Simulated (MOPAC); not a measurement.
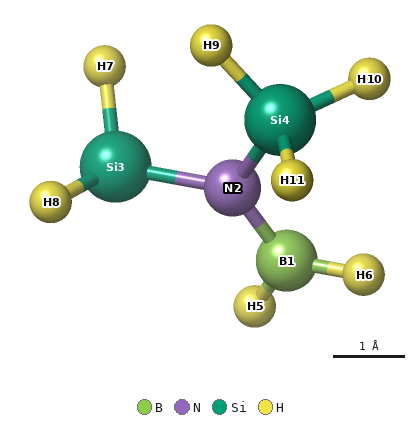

The starting structure (ball-and-stick view, seen at a tilt; atoms are numbered from 1 in the order of the input). Bond lengths as drawn: B–H 1.17 Å, B–N 1.41 Å, H–Si 1.46 Å and N–Si 1.76 Å.

# BSi₂NH₇: geometry relaxation

BSi₂NH₇, multiplicity 2, computed with MNDO, ROHF, COSMO solvent dmso (MOPAC 23.2.5).

The geometry comes from this level: GFN2-xTB.

The input (run.py):
```python
from ase.calculators.mopac import MOPAC
from ase.optimize import BFGS
from ase import Atoms

molecule = Atoms(
    ['B', 'N', 'Si', 'Si', 'H', 'H', 'H', 'H', 'H', 'H', 'H'],
    positions=[
        [-0.031370, 1.618660, 0.539360],
        [-0.173910, 0.327900, 0.000730],
        [-1.321270, -0.002530, -1.290610],
        [0.861840, -0.970850, 0.575760],
        [-0.716500, 2.487930, 0.150220],
        [0.769190, 1.813450, 1.375310],
        [-2.139410, -1.156120, -0.921940],
        [-0.596050, -0.158520, -2.550780],
        [0.383680, -2.194670, -0.071510],
        [0.725060, -1.073540, 2.026890],
        [2.238740, -0.691700, 0.166560],
    ],
)
pm = MOPAC(label="job", method="MNDO", task="1SCF GRADIENTS OPEN(1,1) EPS=46.8 RHF AUX(PRECISION=9) THREADS=1 DOUBLET", charge=0)
molecule.calc = pm
opt = BFGS(molecule, trajectory="opt.traj")
done = opt.run(fmax=0.05, steps=80)
print("converged:", done)
energy = molecule.get_potential_energy()
print(f"heat of formation: {energy:.6f} eV")
print("final positions (A):")
for atom in molecule:
    print(f"{atom.symbol:2s} {atom.x:11.6f} {atom.y:11.6f} {atom.z:11.6f}")
```

Run on 1 thread of Arm Neoverse V1, 24 GiB of memory available, shared host.

Launch command:
```bash
export ASE_MOPAC_COMMAND="mopac PREFIX.mop > /dev/null 2>&1"
python run.py
```

Output:
```
Step          Energy          fmax
BFGS:    0        -1.111779        1.892070
BFGS:    1        -1.288831        1.197768
BFGS:    2        -1.435345        0.714918
BFGS:    3        -1.451077        0.447505
BFGS:    4        -1.458675        0.214159
BFGS:    5        -1.460338        0.187372
BFGS:    6        -1.463508        0.172682
BFGS:    7        -1.465395        0.160020
BFGS:    8        -1.466771        0.116931
BFGS:    9        -1.467597        0.119266
BFGS:   10        -1.468218        0.126798
BFGS:   11        -1.470590        0.171255
BFGS:   12        -1.474164        0.203767
BFGS:   13        -1.478190        0.158718
BFGS:   14        -1.479343        0.076268
BFGS:   15        -1.479867        0.087835
BFGS:   16        -1.481051        0.093380
BFGS:   17        -1.480477        0.056944
BFGS:   18        -1.481230        0.036677
converged: True
heat of formation: -1.481230 eV
final positions (A):
B    -0.054936    1.547965    0.492410
N    -0.134975    0.274887   -0.018139
Si   -1.304766    0.036390   -1.283907
Si    0.904613   -0.986411    0.604290
H    -0.736563    2.418650    0.105901
H     0.698380    1.832521    1.343240
H    -2.163917   -0.991224   -0.962242
H    -0.687745   -0.127151   -2.504867
H     0.479393   -2.152505   -0.000493
H     0.786596   -1.107846    1.969771
H     2.213918   -0.745269    0.254025
```

Trajectory as extended XYZ (Å, eV, eV/Å), 19 frames, from step=0 to step=18:
```
11
Properties=species:S:1:pos:R:3:forces:R:3 step=0 energy=-1.11178
B    -0.0314    1.6187    0.5394   -0.3550  -1.6689  -0.8178
N    -0.1739    0.3279    0.0007    0.0873   0.5757   0.0990
Si   -1.3213   -0.0025   -1.2906    0.4097  -0.9108  -0.2271
Si    0.8618   -0.9708    0.5758    0.4333  -0.3699   0.3591
H    -0.7165    2.4879    0.1502    0.1874   0.0339   0.1821
H     0.7692    1.8135    1.3753   -0.1624   0.1744  -0.0974
H    -2.1394   -1.1561   -0.9219    0.8142   1.1990  -0.4175
H    -0.5960   -0.1585   -2.5508   -0.7802   0.1185   1.2758
H     0.3837   -2.1947   -0.0715    0.5609   1.2626   0.6897
H     0.7251   -1.0735    2.0269    0.2351  -0.0136  -1.5264
H     2.2387   -0.6917    0.1666   -1.4305  -0.4009   0.4804
11
Properties=species:S:1:pos:R:3:forces:R:3 step=1 energy=-1.28883
B    -0.0364    1.5948    0.5277   -0.0779   0.0892  -0.0207
N    -0.1727    0.3361    0.0021    0.0377  -0.9998  -0.4276
Si   -1.3154   -0.0155   -1.2939    0.3575  -0.4467   0.0056
Si    0.8680   -0.9761    0.5809    0.1356   0.0265   0.1653
H    -0.7138    2.4884    0.1528    0.2542  -0.1681   0.1877
H     0.7669    1.8159    1.3739   -0.3517   0.0354  -0.3158
H    -2.1278   -1.1390   -0.9279    0.6056   0.8458  -0.3076
H    -0.6072   -0.1568   -2.5326   -0.5532   0.0462   0.9137
H     0.3917   -2.1766   -0.0617    0.4454   0.9718   0.5404
H     0.7284   -1.0737    2.0051    0.2025  -0.0582  -1.1177
H     2.2183   -0.6974    0.1734   -1.0557  -0.3421   0.3768
11
Properties=species:S:1:pos:R:3:forces:R:3 step=2 energy=-1.43535
B    -0.0434    1.5753    0.5162    0.0567   0.1392   0.0713
N    -0.1704    0.3147   -0.0089    0.2111  -0.5358  -0.0481
Si   -1.2996   -0.0406   -1.2967    0.1346   0.4959   0.4346
Si    0.8777   -0.9803    0.5904   -0.4365   0.4784  -0.3028
H    -0.7040    2.4840    0.1607    0.1016  -0.1988   0.0428
H     0.7545    1.8193    1.3635   -0.3248  -0.1165  -0.3174
H    -2.0994   -1.0986   -0.9424   -0.0354  -0.0620  -0.0392
H    -0.6336   -0.1539   -2.4891    0.0223  -0.0913  -0.1128
H     0.4120   -2.1317   -0.0368    0.1579   0.1308   0.1414
H     0.7374   -1.0756    1.9524    0.1020  -0.1184   0.0404
H     2.1687   -0.7127    0.1907    0.0106  -0.1214   0.0898
11
Properties=species:S:1:pos:R:3:forces:R:3 step=3 energy=-1.45108
B    -0.0433    1.5737    0.5155    0.0064   0.0078  -0.0180
N    -0.1672    0.3088   -0.0092    0.0905  -0.1239  -0.0168
Si   -1.2970   -0.0351   -1.2909    0.0304   0.3742   0.2436
Si    0.8723   -0.9742    0.5868   -0.1716   0.2199  -0.1050
H    -0.7022    2.4813    0.1616    0.0551  -0.1752   0.0054
H     0.7497    1.8180    1.3589   -0.2120  -0.0908  -0.2021
H    -2.0985   -1.0974   -0.9436   -0.0181  -0.0176  -0.0380
H    -0.6346   -0.1550   -2.4885   -0.0024  -0.0678  -0.0591
H     0.4153   -2.1277   -0.0336    0.1109   0.0615   0.0899
H     0.7393   -1.0773    1.9504    0.0845  -0.0945   0.0275
H     2.1664   -0.7151    0.1928    0.0263  -0.0937   0.0727
11
Properties=species:S:1:pos:R:3:forces:R:3 step=4 energy=-1.45867
B    -0.0437    1.5706    0.5134   -0.0283  -0.0023  -0.0500
N    -0.1637    0.3048   -0.0097   -0.0258   0.1202  -0.0236
Si   -1.2948   -0.0246   -1.2830   -0.1146   0.1775  -0.0348
Si    0.8669   -0.9671    0.5836    0.1081  -0.0599   0.0921
H    -0.6999    2.4755    0.1623   -0.0321  -0.0916  -0.0544
H     0.7420    1.8153    1.3517   -0.0478  -0.0451  -0.0321
H    -2.0973   -1.0953   -0.9459    0.0178   0.0644  -0.0356
H    -0.6364   -0.1570   -2.4877   -0.0434  -0.0280   0.0292
H     0.4203   -2.1226   -0.0290    0.0516  -0.0198   0.0273
H     0.7426   -1.0805    1.9478    0.0587  -0.0618   0.0332
H     2.1639   -0.7191    0.1964    0.0558  -0.0538   0.0488
11
Properties=species:S:1:pos:R:3:forces:R:3 step=5 energy=-1.46034
B    -0.0442    1.5704    0.5124   -0.0246  -0.0108  -0.0437
N    -0.1634    0.3053   -0.0102   -0.0173   0.0755  -0.0211
Si   -1.2961   -0.0199   -1.2819   -0.1207   0.1230  -0.0735
Si    0.8674   -0.9665    0.5843    0.1022  -0.0636   0.0819
H    -0.6999    2.4731    0.1616   -0.0639  -0.0406  -0.0711
H     0.7398    1.8141    1.3498   -0.0070  -0.0257   0.0113
H    -2.0968   -1.0939   -0.9468    0.0217   0.0853  -0.0343
H    -0.6374   -0.1578   -2.4871   -0.0531  -0.0148   0.0430
H     0.4221   -2.1218   -0.0276    0.0425  -0.0315   0.0191
H     0.7442   -1.0821    1.9478    0.0524  -0.0537   0.0445
H     2.1643   -0.7208    0.1978    0.0676  -0.0431   0.0439
11
Properties=species:S:1:pos:R:3:forces:R:3 step=6 energy=-1.46351
B    -0.0458    1.5698    0.5090   -0.0083  -0.0264  -0.0143
N    -0.1625    0.3066   -0.0124    0.0067  -0.0895  -0.0278
Si   -1.3028   -0.0044   -1.2814   -0.0622  -0.0112  -0.0920
Si    0.8706   -0.9660    0.5876    0.0318  -0.0279   0.0099
H    -0.7023    2.4663    0.1575   -0.1216   0.0743  -0.0975
H     0.7342    1.8105    1.3456    0.0690   0.0271   0.0934
H    -2.0949   -1.0878   -0.9503    0.0047   0.1238  -0.0271
H    -0.6416   -0.1602   -2.4843   -0.0694   0.0241   0.0469
H     0.4279   -2.1211   -0.0237    0.0263  -0.0488   0.0082
H     0.7496   -1.0876    1.9497    0.0362  -0.0295   0.0647
H     2.1676   -0.7260    0.2027    0.0867  -0.0159   0.0357
11
Properties=species:S:1:pos:R:3:forces:R:3 step=7 energy=-1.46540
B    -0.0469    1.5692    0.5069   -0.0049  -0.0268  -0.0005
N    -0.1620    0.3061   -0.0141    0.0159  -0.1237  -0.0202
Si   -1.3076    0.0042   -1.2825    0.0005  -0.0564  -0.0543
Si    0.8730   -0.9662    0.5896   -0.0051  -0.0096  -0.0250
H    -0.7057    2.4636    0.1536   -0.1084   0.0794  -0.0869
H     0.7322    1.8089    1.3448    0.0649   0.0437   0.0898
H    -2.0939   -1.0824   -0.9526   -0.0270   0.1192  -0.0184
H    -0.6450   -0.1612   -2.4822   -0.0656   0.0423   0.0184
H     0.4315   -2.1217   -0.0214    0.0228  -0.0506   0.0073
H     0.7533   -1.0913    1.9520    0.0286  -0.0136   0.0542
H     2.1711   -0.7292    0.2060    0.0782  -0.0038   0.0356
11
Properties=species:S:1:pos:R:3:forces:R:3 step=8 energy=-1.46677
B    -0.0482    1.5680    0.5045   -0.0094  -0.0123   0.0083
N    -0.1613    0.3039   -0.0164    0.0243  -0.0844   0.0078
Si   -1.3128    0.0132   -1.2846    0.0769  -0.0698   0.0149
Si    0.8758   -0.9670    0.5916   -0.0201  -0.0051  -0.0395
H    -0.7114    2.4616    0.1474   -0.0465   0.0214  -0.0487
H     0.7309    1.8078    1.3454    0.0138   0.0448   0.0356
H    -2.0937   -1.0740   -0.9556   -0.0805   0.0847  -0.0043
H    -0.6501   -0.1614   -2.4799   -0.0461   0.0548  -0.0382
H     0.4360   -2.1235   -0.0187    0.0219  -0.0475   0.0086
H     0.7581   -1.0956    1.9557    0.0209   0.0071   0.0160
H     2.1768   -0.7329    0.2105    0.0448   0.0063   0.0396
11
Properties=species:S:1:pos:R:3:forces:R:3 step=9 energy=-1.46760
B    -0.0491    1.5672    0.5035   -0.0101  -0.0014   0.0109
N    -0.1607    0.3019   -0.0172    0.0306  -0.0269   0.0296
Si   -1.3137    0.0156   -1.2853    0.0905  -0.0520   0.0405
Si    0.8770   -0.9677    0.5920   -0.0021  -0.0144  -0.0197
H    -0.7148    2.4611    0.1438   -0.0019  -0.0308  -0.0219
H     0.7307    1.8082    1.3464   -0.0299   0.0357  -0.0106
H    -2.0952   -1.0689   -0.9569   -0.1053   0.0558   0.0044
H    -0.6531   -0.1604   -2.4796   -0.0291   0.0539  -0.0688
H     0.4383   -2.1254   -0.0175    0.0225  -0.0420   0.0087
H     0.7605   -1.0973    1.9576    0.0174   0.0149  -0.0141
H     2.1801   -0.7343    0.2132    0.0175   0.0071   0.0410
11
Properties=species:S:1:pos:R:3:forces:R:3 step=10 energy=-1.46822
B    -0.0503    1.5662    0.5026   -0.0084   0.0070   0.0092
N    -0.1593    0.2990   -0.0174    0.0365   0.0453   0.0497
Si   -1.3129    0.0173   -1.2856    0.0799  -0.0179   0.0526
Si    0.8786   -0.9691    0.5922    0.0343  -0.0322   0.0177
H    -0.7190    2.4599    0.1389    0.0464  -0.0899   0.0086
H     0.7298    1.8096    1.3475   -0.0772   0.0243  -0.0589
H    -2.0995   -1.0613   -0.9584   -0.1243   0.0204   0.0146
H    -0.6575   -0.1579   -2.4808   -0.0064   0.0472  -0.0939
H     0.4416   -2.1287   -0.0159    0.0230  -0.0311   0.0076
H     0.7638   -1.0990    1.9596    0.0120   0.0207  -0.0461
H     2.1846   -0.7359    0.2173   -0.0157   0.0062   0.0390
11
Properties=species:S:1:pos:R:3:forces:R:3 step=11 energy=-1.47059
B    -0.0523    1.5646    0.5013   -0.0014   0.0066   0.0025
N    -0.1562    0.2949   -0.0167    0.0414   0.1062   0.0583
Si   -1.3101    0.0194   -1.2851    0.0433   0.0232   0.0457
Si    0.8818   -0.9718    0.5927    0.0760  -0.0509   0.0619
H    -0.7247    2.4563    0.1314    0.0896  -0.1404   0.0399
H     0.7270    1.8123    1.3480   -0.1158   0.0168  -0.0953
H    -2.1086   -1.0489   -0.9604   -0.1298  -0.0147   0.0261
H    -0.6645   -0.1531   -2.4845    0.0203   0.0357  -0.1037
H     0.4472   -2.1342   -0.0131    0.0231  -0.0119   0.0049
H     0.7692   -1.1013    1.9617    0.0022   0.0242  -0.0696
H     2.1911   -0.7381    0.2246   -0.0488   0.0053   0.0293
11
Properties=species:S:1:pos:R:3:forces:R:3 step=12 energy=-1.47416
B    -0.0554    1.5622    0.4994    0.0142  -0.0133  -0.0106
N    -0.1503    0.2892   -0.0150    0.0395   0.1250   0.0421
Si   -1.3051    0.0234   -1.2835   -0.0169   0.0521   0.0158
Si    0.8877   -0.9766    0.5945    0.1030  -0.0576   0.0926
H    -0.7321    2.4483    0.1204    0.1111  -0.1586   0.0635
H     0.7204    1.8169    1.3473   -0.1258   0.0201  -0.0980
H    -2.1247   -1.0295   -0.9633   -0.1104  -0.0347   0.0363
H    -0.6752   -0.1450   -2.4917    0.0460   0.0217  -0.0834
H     0.4567   -2.1427   -0.0085    0.0212   0.0146  -0.0006
H     0.7777   -1.1045    1.9637   -0.0150   0.0233  -0.0643
H     2.2002   -0.7418    0.2366   -0.0669   0.0074   0.0066
11
Properties=species:S:1:pos:R:3:forces:R:3 step=13 energy=-1.47819
B    -0.0579    1.5595    0.4973    0.0293  -0.0371  -0.0191
N    -0.1438    0.2846   -0.0130    0.0275   0.0604  -0.0037
Si   -1.3008    0.0280   -1.2817   -0.0636   0.0483  -0.0201
Si    0.8945   -0.9814    0.5973    0.0795  -0.0365   0.0779
H    -0.7373    2.4385    0.1110    0.0870  -0.1192   0.0585
H     0.7122    1.8218    1.3451   -0.0871   0.0335  -0.0519
H    -2.1414   -1.0113   -0.9655   -0.0653  -0.0229   0.0381
H    -0.6847   -0.1370   -2.4993    0.0529   0.0119  -0.0334
H     0.4662   -2.1501   -0.0039    0.0181   0.0322  -0.0067
H     0.7856   -1.1073    1.9645   -0.0316   0.0166  -0.0192
H     2.2076   -0.7452    0.2481   -0.0465   0.0129  -0.0205
11
Properties=species:S:1:pos:R:3:forces:R:3 step=14 energy=-1.47934
B    -0.0584    1.5575    0.4961    0.0346  -0.0537  -0.0186
N    -0.1403    0.2828   -0.0124    0.0132  -0.0195  -0.0406
Si   -1.2999    0.0311   -1.2811   -0.0626   0.0242  -0.0331
Si    0.8985   -0.9838    0.5997    0.0304  -0.0082   0.0346
H    -0.7382    2.4319    0.1079    0.0397  -0.0568   0.0317
H     0.7068    1.8246    1.3431   -0.0335   0.0427   0.0028
H    -2.1499   -1.0033   -0.9659   -0.0318   0.0009   0.0327
H    -0.6882   -0.1333   -2.5031    0.0418   0.0103   0.0075
H     0.4710   -2.1525   -0.0018    0.0154   0.0306  -0.0094
H     0.7886   -1.1083    1.9645   -0.0379   0.0111   0.0263
H     2.2100   -0.7466    0.2529   -0.0094   0.0184  -0.0338
11
Properties=species:S:1:pos:R:3:forces:R:3 step=15 energy=-1.47987
B    -0.0578    1.5557    0.4952    0.0297  -0.0523  -0.0137
N    -0.1386    0.2817   -0.0130    0.0037  -0.0684  -0.0550
Si   -1.3009    0.0330   -1.2814   -0.0398   0.0006  -0.0301
Si    0.9005   -0.9847    0.6012   -0.0071   0.0108  -0.0010
H    -0.7373    2.4280    0.1077    0.0038  -0.0127   0.0068
H     0.7038    1.8264    1.3422    0.0043   0.0385   0.0345
H    -2.1537   -1.0007   -0.9652   -0.0128   0.0210   0.0247
H    -0.6883   -0.1318   -2.5044    0.0258   0.0108   0.0306
H     0.4731   -2.1525   -0.0012    0.0147   0.0221  -0.0086
H     0.7888   -1.1084    1.9650   -0.0372   0.0089   0.0461
H     2.2104   -0.7468    0.2539    0.0149   0.0206  -0.0345
11
Properties=species:S:1:pos:R:3:forces:R:3 step=16 energy=-1.48105
B    -0.0567    1.5532    0.4943    0.0192  -0.0389  -0.0069
N    -0.1373    0.2800   -0.0146   -0.0029  -0.0794  -0.0490
Si   -1.3027    0.0346   -1.2822   -0.0110  -0.0177  -0.0172
Si    0.9021   -0.9853    0.6027   -0.0291   0.0207  -0.0240
H    -0.7363    2.4245    0.1078   -0.0194   0.0126  -0.0132
H     0.7014    1.8286    1.3420    0.0260   0.0194   0.0438
H    -2.1570   -0.9985   -0.9641   -0.0008   0.0354   0.0153
H    -0.6877   -0.1305   -2.5049    0.0102   0.0093   0.0407
H     0.4749   -2.1520   -0.0010    0.0147   0.0095  -0.0063
H     0.7881   -1.1083    1.9662   -0.0331   0.0091   0.0452
H     2.2110   -0.7464    0.2538    0.0261   0.0201  -0.0283
11
Properties=species:S:1:pos:R:3:forces:R:3 step=17 energy=-1.48048
B    -0.0555    1.5500    0.4931    0.0044  -0.0139   0.0019
N    -0.1359    0.2771   -0.0168   -0.0052  -0.0505  -0.0258
Si   -1.3044    0.0360   -1.2834    0.0127  -0.0228   0.0012
Si    0.9037   -0.9860    0.6039   -0.0290   0.0206  -0.0291
H    -0.7360    2.4208    0.1072   -0.0238   0.0135  -0.0232
H     0.6993    1.8312    1.3425    0.0279  -0.0118   0.0284
H    -2.1610   -0.9948   -0.9629    0.0034   0.0380   0.0073
H    -0.6874   -0.1286   -2.5050    0.0009   0.0038   0.0356
H     0.4774   -2.1519   -0.0007    0.0145  -0.0049  -0.0043
H     0.7872   -1.1081    1.9683   -0.0275   0.0110   0.0257
H     2.2124   -0.7457    0.2537    0.0218   0.0170  -0.0178
11
Properties=species:S:1:pos:R:3:forces:R:3 step=18 energy=-1.48123
B    -0.0549    1.5480    0.4924   -0.0041   0.0009   0.0033
N    -0.1350    0.2749   -0.0181   -0.0026  -0.0085  -0.0012
Si   -1.3048    0.0364   -1.2839    0.0152  -0.0121   0.0103
Si    0.9046   -0.9864    0.6043   -0.0116   0.0116  -0.0158
H    -0.7366    2.4186    0.1059   -0.0131  -0.0012  -0.0195
H     0.6984    1.8325    1.3432    0.0154  -0.0327   0.0061
H    -2.1639   -0.9912   -0.9622   -0.0007   0.0286   0.0054
H    -0.6877   -0.1272   -2.5049    0.0028  -0.0027   0.0223
H     0.4794   -2.1525   -0.0005    0.0145  -0.0100  -0.0030
H     0.7866   -1.1078    1.9698   -0.0237   0.0126   0.0024
H     2.2139   -0.7453    0.2540    0.0078   0.0134  -0.0103
```

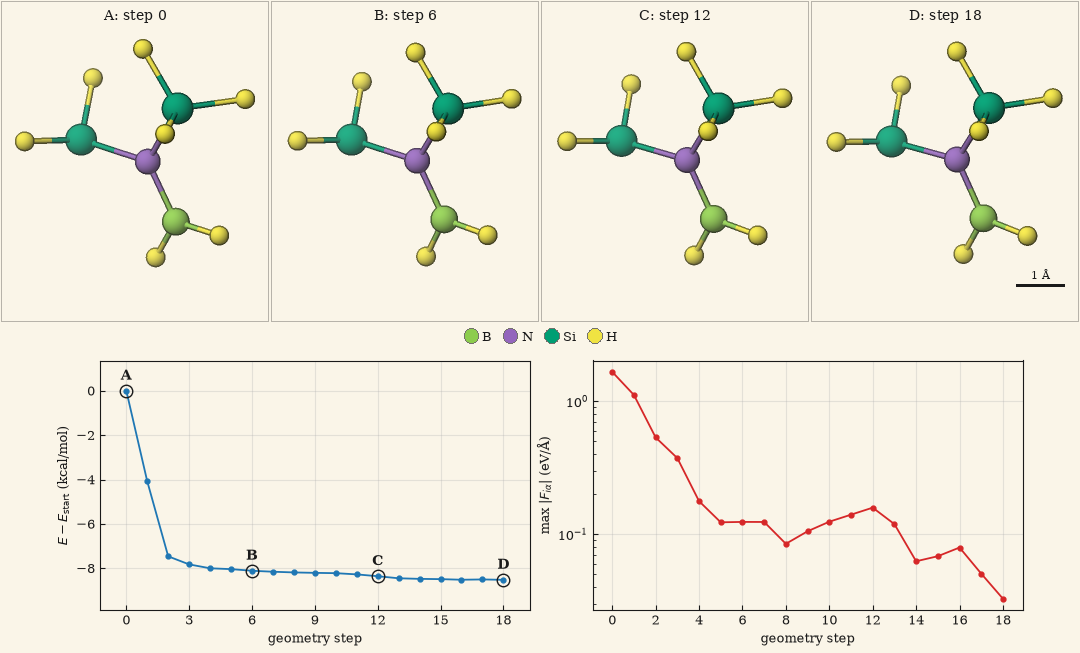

Frames of the relaxation (ball-and-stick view, seen at a tilt) above the curves, on which the letters mark them (steps are counted from 0).

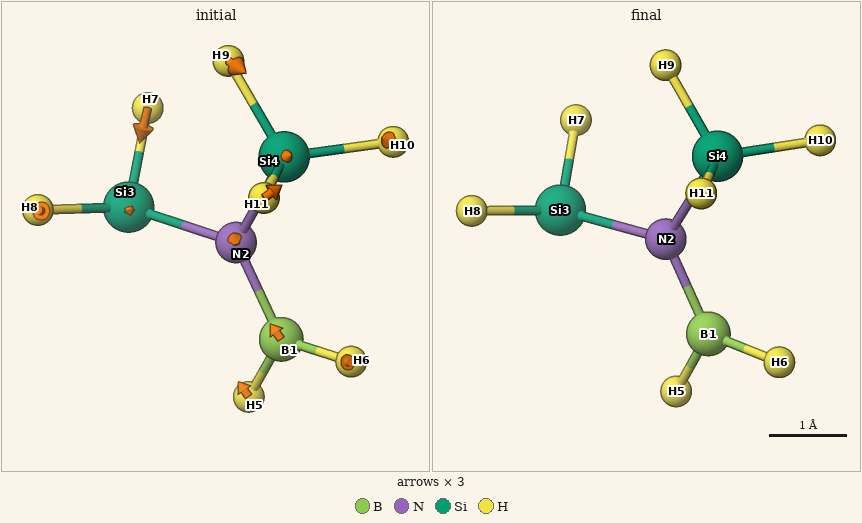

Before (left) and after (right) the relaxation, at one scale (ball-and-stick view, seen at a tilt). The orange arrows give the displacements, magnified 3 times. Over 18 geometry steps the energy falls by 8.52 kcal/mol. The largest force component goes from 1.7 to 0.033 eV/Å. The largest move after the best rigid fit is that of H7, 0.17 Å. Largest moves by element: H 0.17 Å, B 0.09 Å, N 0.07 Å, Si 0.05 Å. Distances before and after: Si3–H7 1.462 → 1.378 Å, B1–N2 1.406 → 1.374 Å, N2–Si3 1.759 → 1.740 Å, N2–Si4 1.758 → 1.749 Å. Among the angles that change: B1–N2–Si3 121.3° → 115.9°, H5–B1–H6 120.8° → 115.7°, Si3–N2–Si4 119.1° → 124.0°. (Atoms are counted from 1 in the order of the input.)

Results in brief:

```json
{"quantity": "outcome", "value": "converged"}
{"quantity": "total energy", "value": "−20.336589 hartree"}
{"quantity": "dispersion energy", "value": "0.000000 hartree"}
{"quantity": "heat of formation", "value": "−34.16 kcal/mol"}
{"quantity": "basis functions", "value": "23"}
{"quantity": "largest force", "value": "0.037 eV/Å"}
{"quantity": "dipole moment", "value": "2.01 D"}
{"quantity": "wall time", "value": "1.5 s"}
{"quantity": "peak memory", "value": "0.12 GiB"}
```

MOPAC's energies along a path are heats of formation.
